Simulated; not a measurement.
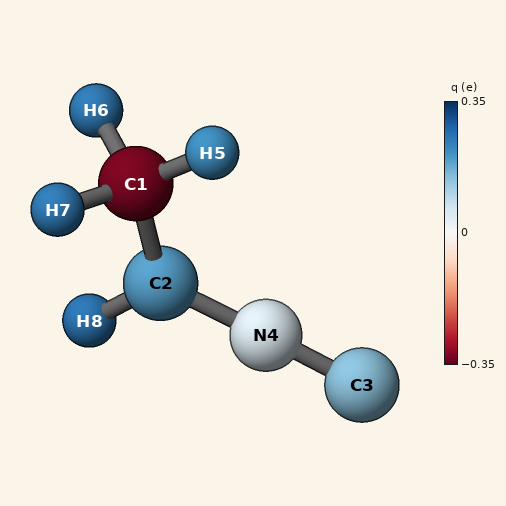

Atoms are coloured by their Mulliken charges. The species has charge +1 and is a spin singlet. Computed geometry: PBE0-D4/def2-TZVP optimisation. No frequency run is at hand to confirm it as a minimum. Properties computed with RKS PBE0-D4/def2-TZVP.

### Which atom carries the highest charge (most positive or least negative)?

H8 (0.25 e).

### And the lowest?

C1 (−0.33 e).

List the Mulliken charges.

```json
{"atom": "C1", "value (e)": "−0.33"}
{"atom": "C2", "value (e)": "0.19"}
{"atom": "C3", "value (e)": "0.14"}
{"atom": "N4", "value (e)": "0.05"}
{"atom": "H5", "value (e)": "0.21"}
{"atom": "H6", "value (e)": "0.24"}
{"atom": "H7", "value (e)": "0.24"}
{"atom": "H8", "value (e)": "0.25"}
```

Mulliken values depend strongly on the basis set and can even reverse the polarity of a bond.

Time and hardware: the PBE0-D4/def2-TZVP run behind this (8 atoms in its input) took 19 s of wall time on 2 threads of Arm Neoverse V2. The host was shared, and the program was a development build.
